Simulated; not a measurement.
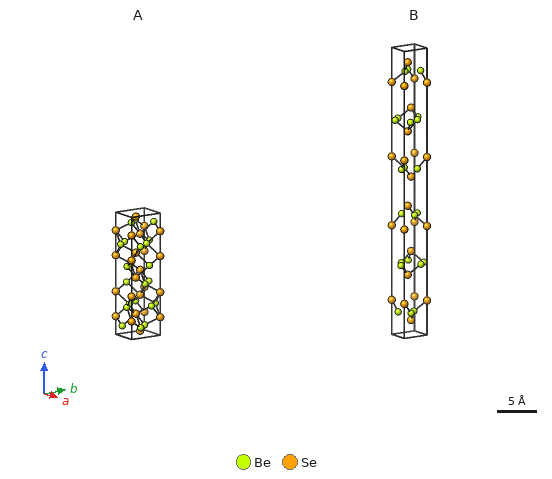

Two geometries of a crystal of Be3Se2 (built on the corundum_167 type) (coarse preliminary run), drawn at one scale. One is the start of a relaxation, the other its converged end. A ball-and-stick model of the conventional cell (3 times the calculation's cell), seen slightly off an axis. Lengths and directions refer to the drawn axes.

Theory: DFT PBE, scalar-relativistic, plane waves, PAW. Set-up: plane-wave cutoff 420 eV; k-point mesh 6 × 6 × 6; occupations gaussian; smearing width 0.1 eV; no spin polarisation; cell and atoms relaxed; force threshold 0.04 eV/Å; at most 70 steps.

> Which of the two is the end point?

Structure B is the relaxed one. Case: corundum type (R-3c, No. 167). After 31 accepted moves (35 points after the start) the energy has fallen by 6.142 eV per cell of the calculation. The largest force component goes from 1.1 to 0.0055 eV/Å. Pressure: 3.93 GPa at the start and 0.09 GPa at the end. The SCF was repeated 4 times at an unchanged geometry on a basis and grid sized afresh for the cell, which shifted the energy by 0.132 eV per cell of the calculation at most. The largest moves relative to the cell, 1.02 Å, are those of Se atoms. By element the largest moves are Se 1.02 Å, Be 0.16 Å. Cell: a = b 5.787 → 4.591 Å (−20.7 %), c 15.799 → 37.138 Å (+135.1 %). Volume +48.0 %. Near-neighbour distances that change, for instance: Se–Se 3.229 → 9.631 Å, Be–Se 2.397 → 4.974 Å, Be–Se 2.255 → 2.180 Å. Near contacts open: Be–Se (2.40 → 4.97 Å). Among the angles between lasting bonds that change: Be–Se–Be 101.2° → 84.5°. The space group stays R-3c (No. 167). The run took 5.7 min on 1 thread of Intel(R) Xeon(R) 6975P-C (Granite Rapids) (shared host), peak memory 1.1 GiB.
